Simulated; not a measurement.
C2H7ClSn: geometry relaxation (part 1 of 2)

The run: geometry relaxation of C2H7ClSn. Method and program: RKS PBE0-D4/def2-SVP.

The input holds or restrains some coordinates. It belongs to a series of runs on one base structure; here: pulled along the bonds that form and break, towards end B. Figures and captions count atoms from 1; the log counts them from 0 in places.

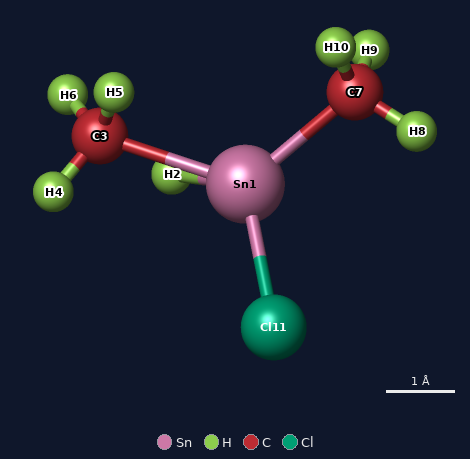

Figure 1. The starting structure (ball-and-stick view, seen at a tilt; atoms are numbered from 1 in the order of the input). Sticks mark near contacts. Bond lengths as drawn: Cl–Sn 2.41 Å, C–H 1.11 Å, C–Sn 2.15 to 2.35 Å and H–Sn 1.94 Å.

Input
```yaml
crystal:
  periodic: [false, false, false]
  atoms:
    - { symbol: Sn, position_ang: [0.0, 0.0, 0.0] }
    - { symbol: H, position_ang: [1.0458, 0.0, 1.6339] }
    - { symbol: C, position_ang: [2.2453, 0.0, 0.694] }
    - { symbol: H, position_ang: [2.5929, -1.0463, 0.5658] }
    - { symbol: H, position_ang: [2.2938, 0.5276, -0.2814] }
    - { symbol: H, position_ang: [2.8972, 0.5187, 1.4274] }
    - { symbol: C, position_ang: [-1.0126, 1.7544, -0.716] }
    - { symbol: H, position_ang: [-2.0653, 1.5008, -0.9603] }
    - { symbol: H, position_ang: [-0.9943, 2.5391, 0.069] }
    - { symbol: H, position_ang: [-0.5023, 2.131, -1.6269] }
    - { symbol: Cl, position_ang: [-1.1351, -1.9666, -0.8025] }
basis:
  gaussian: { orbitals: def2-SVP }
hamiltonian:
  xc: pbe0
  dispersion: d4
relax:
  f_tol: 0.15
  max_steps: 25
  restrain:
    - { distance: [1, 2], at: 1.11, k: 30.0 }
    - { distance: [0, 1], at: 2.94, k: 30.0 }
    - { distance: [0, 2], at: 3.35, k: 30.0 }
```

Hardware: 2 threads of Intel Xeon (Granite Rapids), 32 GiB of memory available, shared host.

Launch command:
```bash
dft run input.yaml --threads 2 --pin off --max-ram 3072MiB --backend cpu --events-out ev --progress --plain --runs-dir out
```

The program's output
```
The last accepted step is kept in [file] (removed where the run ends without a failure and the disk answers)
Engine: dft, x86_64-unknown-linux-gnu
Functional definition: PBE0
  parameter a = 0.25
  parameter kappa = 0.804
  parameter beta = 0.06672455060314922
  exchange = (1 - a)*pbe_x(kappa = kappa, mu = beta*pi^2/3) + a*exact_x
  correlation = pbe_c(beta = beta)
1251 factors; integrals over basis functions are off by at most 3.7e-4 eV
mean field evaluation 1: about -20516.9948 eV, gradient 6.0e1 eV
mean field evaluation 2: about -20507.6552 eV, gradient 7.7e1 eV
mean field evaluation 4: about -20526.0505 eV, gradient 6.7e0 eV
mean field evaluation 8: about -20526.2330 eV, gradient 5.7e-1 eV
mean field evaluation 16: about -20526.1814 eV, gradient 5.6e0 eV
mean field evaluation 32: about -20525.5561 eV, gradient 1.4e1 eV
mean field -20526.29276509 eV, -754.3273458962 hartree, gradient 1.4e-5 eV, S^2 0.000000; 3 other end points of the search recorded, 0 dependent functions left out
the calculation of the forces begins
reference -20526.29279576 eV, -754.3273470234 hartree; 29, 29 occupied and 78, 78 virtual orbitals, 1251 factors
relax step   1: F+E_penalty+E_count = -20526.47826298 eV  Δ(F+E_penalty+E_count) = +0.000e0 eV  max|allowed force component| = 3.563e0 eV/Å  E_restraint = 32.56832721 eV  max|allowed force component, restraints' pulls added| = 4.646e1 eV/Å  Δτ_max = 0.0000 Å  (149 SCF iters, accepted)
  distance H 1 - C 2 = 1.5239 Å
  distance Sn 0 - H 1 = 1.9399 Å
  distance Sn 0 - C 2 = 2.3501 Å
these checks for a lower state are left out or cut short: starts, cluster_reference, orbital_swaps, neighbouring_geometries, increment
1251 factors; integrals over basis functions are off by at most 3.6e-4 eV
mean field -20526.91982799 eV, -754.3503900328 hartree, gradient 4.8e-5 eV, S^2 0.000000; 1 other end points of the search recorded, 0 dependent functions left out
[... from here on the field's lines of each further geometry are left out, up to the last ...]
relax step   2: F+E_penalty+E_count = -20527.11533320 eV  Δ(F+E_penalty+E_count) = -6.371e-1 eV  max|allowed force component| = 3.893e0 eV/Å  E_restraint = 18.44940493 eV  max|allowed force component, restraints' pulls added| = 3.478e1 eV/Å  Δτ_max = 0.1950 Å  (50 SCF iters, accepted)
relax step   3: F+E_penalty+E_count = -20527.56197287 eV  Δ(F+E_penalty+E_count) = -4.466e-1 eV  max|allowed force component| = 4.485e0 eV/Å  E_restraint = 7.31809211 eV  max|allowed force component, restraints' pulls added| = 1.943e1 eV/Å  Δτ_max = 0.1948 Å  (31 SCF iters, accepted)
relax step   4: F+E_penalty+E_count = -20528.31618389 eV  Δ(F+E_penalty+E_count) = -7.542e-1 eV  max|allowed force component| = 4.318e0 eV/Å  E_restraint = 1.21400863 eV  max|allowed force component, restraints' pulls added| = 5.969e0 eV/Å  Δτ_max = 0.1948 Å  (31 SCF iters, accepted)
relax step   5: F+E_penalty+E_count = -20529.95441766 eV  Δ(F+E_penalty+E_count) = -1.638e0 eV  max|allowed force component| = 3.199e0 eV/Å  E_restraint = 0.02475471 eV  max|allowed force component, restraints' pulls added| = 2.632e0 eV/Å  Δτ_max = 0.1946 Å  (30 SCF iters, accepted)
relax step   6: F+E_penalty+E_count = -20530.75901319 eV  Δ(F+E_penalty+E_count) = -8.046e-1 eV  max|allowed force component| = 1.588e0 eV/Å  E_restraint = 0.01187511 eV  max|allowed force component, restraints' pulls added| = 2.033e0 eV/Å  Δτ_max = 0.1949 Å  (30 SCF iters, accepted)
relax step   7: F+E_penalty+E_count = -20531.11933323 eV  Δ(F+E_penalty+E_count) = -3.603e-1 eV  max|allowed force component| = 7.393e-1 eV/Å  E_restraint = 0.03242883 eV  max|allowed force component, restraints' pulls added| = 1.774e0 eV/Å  Δτ_max = 0.1945 Å  (31 SCF iters, accepted)
relax step   8: F+E_penalty+E_count = -20531.25659844 eV  Δ(F+E_penalty+E_count) = -1.373e-1 eV  max|allowed force component| = 5.635e-1 eV/Å  E_restraint = 0.00059376 eV  max|allowed force component, restraints' pulls added| = 6.113e-1 eV/Å  Δτ_max = 0.1951 Å  (29 SCF iters, accepted)
relax step   9: F+E_penalty+E_count = -20531.36198108 eV  Δ(F+E_penalty+E_count) = -1.054e-1 eV  max|allowed force component| = 5.635e-1 eV/Å  E_restraint = 0.02504946 eV  max|allowed force component, restraints' pulls added| = 1.462e0 eV/Å  Δτ_max = 0.1984 Å  (28 SCF iters, accepted)
relax step  10: F+E_penalty+E_count = -20531.42600979 eV  Δ(F+E_penalty+E_count) = -6.403e-2 eV  max|allowed force component| = 2.675e-1 eV/Å  E_restraint = 0.00152986 eV  max|allowed force component, restraints' pulls added| = 2.408e-1 eV/Å  Δτ_max = 0.2000 Å  (30 SCF iters, accepted)
relax step  11: F+E_penalty+E_count = -20531.44866477 eV  Δ(F+E_penalty+E_count) = -2.265e-2 eV  max|allowed force component| = 2.630e-1 eV/Å  E_restraint = 0.00148401 eV  max|allowed force component, restraints' pulls added| = 2.630e-1 eV/Å  Δτ_max = 0.1588 Å  (29 SCF iters, accepted)
relax step  12: F+E_penalty+E_count = -20531.46446289 eV  Δ(F+E_penalty+E_count) = -1.580e-2 eV  max|allowed force component| = 4.461e-1 eV/Å  E_restraint = 0.00199146 eV  max|allowed force component, restraints' pulls added| = 4.461e-1 eV/Å  Δτ_max = 0.1950 Å  (29 SCF iters, accepted)
relax step  13: F+E_penalty+E_count = -20531.48480895 eV  Δ(F+E_penalty+E_count) = -2.035e-2 eV  max|allowed force component| = 2.602e-1 eV/Å  E_restraint = 0.00084075 eV  max|allowed force component, restraints' pulls added| = 2.602e-1 eV/Å  Δτ_max = 0.1278 Å  (30 SCF iters, accepted)
relax step  14: F+E_penalty+E_count = -20531.49849836 eV  Δ(F+E_penalty+E_count) = -1.369e-2 eV  max|allowed force component| = 2.285e-1 eV/Å  E_restraint = 0.00053363 eV  max|allowed force component, restraints' pulls added| = 2.285e-1 eV/Å  Δτ_max = 0.1946 Å  (29 SCF iters, accepted)
relax step  15: F+E_penalty+E_count = -20531.51073497 eV  Δ(F+E_penalty+E_count) = -1.224e-2 eV  max|allowed force component| = 2.443e-1 eV/Å  E_restraint = 0.00010544 eV  max|allowed force component, restraints' pulls added| = 2.443e-1 eV/Å  Δτ_max = 0.1710 Å  (29 SCF iters, accepted)
relax step  16: F+E_penalty+E_count = -20531.51628628 eV  Δ(F+E_penalty+E_count) = -5.551e-3 eV  max|allowed force component| = 1.802e-1 eV/Å  E_restraint = 0.00024408 eV  max|allowed force component, restraints' pulls added| = 1.802e-1 eV/Å  Δτ_max = 0.0824 Å  (29 SCF iters, accepted)
relax step  17: F+E_penalty+E_count = -20531.52197017 eV  Δ(F+E_penalty+E_count) = -5.684e-3 eV  max|allowed force component| = 2.289e-1 eV/Å  E_restraint = 0.00016951 eV  max|allowed force component, restraints' pulls added| = 1.477e-1 eV/Å  Δτ_max = 0.1523 Å  (28 SCF iters, accepted)
relax step  18: F+E_penalty+E_count = -20531.51297597 eV  Δ(F+E_penalty+E_count) = +8.994e-3 eV  max|allowed force component| = 5.346e-1 eV/Å  E_restraint = 0.00021613 eV  max|allowed force component, restraints' pulls added| = 5.346e-1 eV/Å  Δτ_max = 0.1955 Å  (29 SCF iters, rejected (line search))
the calculation of the forces begins
reference -20531.31580965 eV, -754.5119393791 hartree; 29, 29 occupied and 78, 78 virtual orbitals, 1251 factors
relax step  19: F+E_penalty+E_count = -20531.52395835 eV  Δ(F+E_penalty+E_count) = -1.988e-3 eV  max|allowed force component| = 1.024e-1 eV/Å  E_restraint = 0.00024443 eV  max|allowed force component, restraints' pulls added| = 5.811e-2 eV/Å  Δτ_max = 0.0822 Å  (29 SCF iters, accepted)
  distance H 1 - C 2 = 1.1060 Å
  distance Sn 0 - H 1 = 2.9400 Å
  distance Sn 0 - C 2 = 3.3508 Å
1251 factors; integrals over basis functions are off by at most 4.8e-4 eV
mean field evaluation 192: about -20531.3158 eV, gradient 3.4e-5 eV
```

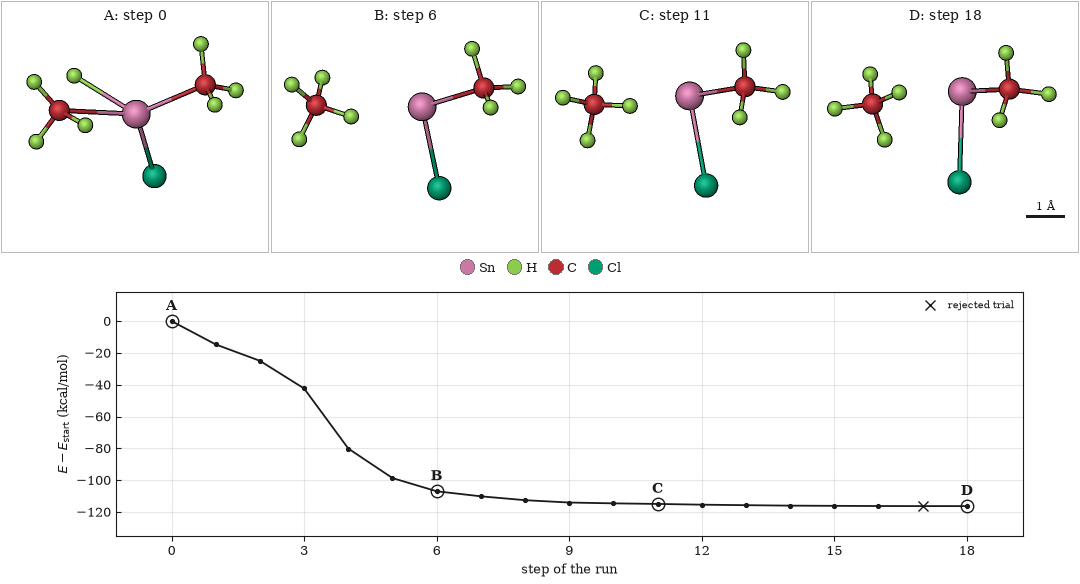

Figure 2. Frames of the restrained relaxation (ball-and-stick view, seen at a tilt) above the curves, on which the letters mark them (the first geometry is step 0 here and step 1 in the log).

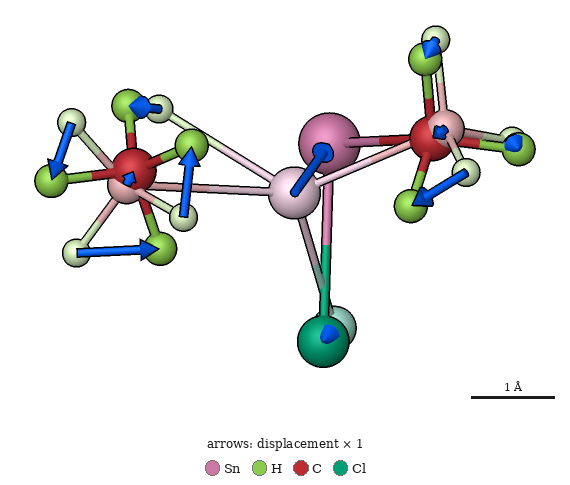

Figure 3. Start (faint) and end (solid) with the displacements as blue arrows, at true length (ball-and-stick view, seen at a tilt). The two geometries are laid on each other by the best rigid fit. The largest move after the best rigid fit is that of Sn1, 1.34 Å. Largest moves by element: Sn 1.34 Å, H 1.02 Å, Cl 0.55 Å, C 0.23 Å. Among the contacts that change: Sn1–C3 2.350 → 3.351 Å, Sn1–H2 1.940 → 2.940 Å, H2–C3 1.524 → 1.106 Å, Sn1–C7 2.148 → 2.196 Å. New bonds form: H2–C3 (1.52 → 1.11 Å). Bonds break: Sn1–C3 (2.35 → 3.35 Å), Sn1–H2 (1.94 → 2.94 Å). Among the angles that change: C7–Sn1–Cl11 109.5° → 93.8°, Sn1–C7–H9 109.5° → 111.9°. The energy falls by 116.4 kcal/mol in 18 geometry steps. Largest force component: 3.6 eV/Å at the start, 0.1 eV/Å at the end. The line search rejected the trial step at point 17 (counted from 0) and went back. (Atoms are counted from 1 in the order of the input.)

```
mean field -20531.31578126 eV, -754.5119383355 hartree, gradient 2.5e-5 eV, S^2 0.000000; 1 other end points of the search recorded, 0 dependent functions left out
the calculation of the forces begins
reference -20531.31580965 eV, -754.5119393791 hartree; 29, 29 occupied and 78, 78 virtual orbitals, 1251 factors
Total energy: -20531.52398675 eV, -754.5195897464 hartree
Atom 0 at    -1.142136    -0.228550     0.637240 Å, force     0.011872    -0.008291    -0.014504 eV/Å
Atom 1 at     1.579403     0.130168     1.690022 Å, force     0.056860     0.008918    -0.102379 eV/Å
Atom 2 at     2.179853     0.191075     0.763165 Å, force    -0.041119    -0.006880     0.074410 eV/Å
Atom 3 at     1.851454    -0.571946     0.040435 Å, force     0.024191     0.058106     0.038275 eV/Å
Atom 4 at     2.082210     1.193823     0.323264 Å, force     0.009364    -0.052151     0.012748 eV/Å
Atom 5 at     3.230165     0.006897     1.032983 Å, force    -0.055006     0.000671    -0.023972 eV/Å
Atom 6 at    -0.956502     1.532783    -0.660928 Å, force    -0.002831     0.006679     0.007429 eV/Å
Atom 7 at    -1.910990     1.662979    -1.200546 Å, force     0.007202    -0.003316    -0.002636 eV/Å
Atom 8 at    -0.760524     2.449605    -0.083045 Å, force     0.002848    -0.002670    -0.000095 eV/Å
Atom 9 at    -0.163685     1.378286    -1.407847 Å, force    -0.006513    -0.001431     0.002252 eV/Å
Atom 10 at    -0.623849    -1.786421    -1.131745 Å, force    -0.006867     0.000366     0.008472 eV/Å
Dipole moment:    -0.016003     0.456607     0.390428 e Å
```

Trajectory as extended XYZ (Å, eV, eV/Å), 19 frames, from step=1 to step=19
```
11
Properties=species:S:1:pos:R:3:forces:R:3 step=1 energy=-20526.47826
Sn    0.0000    0.0000    0.0000   -1.6319  -0.2985   3.5631
H     1.0458    0.0000    1.6339   -1.7726  -0.0782  -1.0263
C     2.2453    0.0000    0.6940    1.5165  -0.5444  -2.1298
H     2.5929   -1.0463    0.5658   -0.0463   0.4050  -0.0812
H     2.2938    0.5276   -0.2814    1.3308  -0.0142   0.3433
H     2.8972    0.5187    1.4274   -0.9108   0.1054   0.0692
C    -1.0126    1.7544   -0.7160    0.5102   0.8602  -0.9493
H    -2.0653    1.5008   -0.9603    0.4838  -0.2671   0.2018
H    -0.9943    2.5391    0.0690    0.0992  -0.4795  -0.1646
H    -0.5023    2.1310   -1.6269   -0.3586   0.0485   0.2480
Cl   -1.1351   -1.9666   -0.8025    0.7797   0.2627  -0.0742
11
Properties=species:S:1:pos:R:3:forces:R:3 step=2 energy=-20527.11533
Sn   -0.1661   -0.0019   -0.1021   -0.7947  -0.7580   1.7452
H     1.1419   -0.0005    1.6847    3.8935  -0.0436  -3.4522
C     2.3015   -0.0021    0.7368   -1.2486   0.0778   2.9623
H     2.5950   -1.0469    0.5668   -0.1143  -0.0604   0.3587
H     2.3006    0.5252   -0.2735   -0.8246  -0.1339   1.3200
H     2.9005    0.5235    1.4352    2.1463   0.6217   0.4511
C    -1.0137    1.7617   -0.7220   -1.3896   1.8282  -1.4051
H    -2.0634    1.4998   -0.9596    0.0522   0.4026  -0.1586
H    -0.9936    2.5370    0.0686    0.1023  -0.2160  -0.1390
H    -0.5035    2.1319   -1.6269   -0.2519   0.2930  -0.1014
Cl   -1.1340   -1.9690   -0.8049   -1.5706  -2.0113  -1.5810
11
Properties=species:S:1:pos:R:3:forces:R:3 step=3 energy=-20527.56197
Sn   -0.3284   -0.0099   -0.2095    2.6291  -0.6584   3.3660
H     1.2926   -0.0005    1.6937    3.1822  -0.0523  -3.4850
C     2.3422   -0.0002    0.8336   -4.4850  -1.0905  -1.1582
H     2.5929   -1.0464    0.5736    0.1544   0.2141   0.7075
H     2.2837    0.5209   -0.2526   -0.5458  -0.6625   2.7411
H     2.9320    0.5316    1.4436    3.9030   1.9054   2.1684
C    -1.0289    1.7773   -0.7329   -1.9948   2.6255  -1.6765
H    -2.0673    1.5057   -0.9630   -0.4645   0.7877  -0.3791
H    -0.9933    2.5372    0.0679    0.1057  -0.2845  -0.0704
H    -0.5050    2.1350   -1.6291   -0.2357   0.3220  -0.2377
Cl   -1.1551   -1.9920   -0.8222   -2.2487  -3.1065  -1.9760
```

The PBE0-D4/def2-SVP relaxation behind this (11 atoms in its input) needed 40 s of wall time on 2 threads of Intel Xeon 6975P-C (Granite Rapids). The machine was shared, so the time is rough. The program was a development build.
